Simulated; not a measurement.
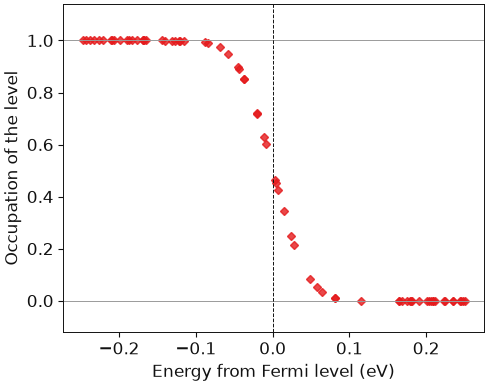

Occupations of the one-electron levels of the k mesh against their energy, from a run on GdCu₂Si₂, space group I4/mmm (No. 139), 5 atoms in the cell, with the program.

Q: Name the smearing function and its width.

A: Gaussian smearing with a width of 0.05 eV. The occupations stay between 0 and 1 and die off fast, as an error function; the slope at the Fermi level is 1/(√π × width).
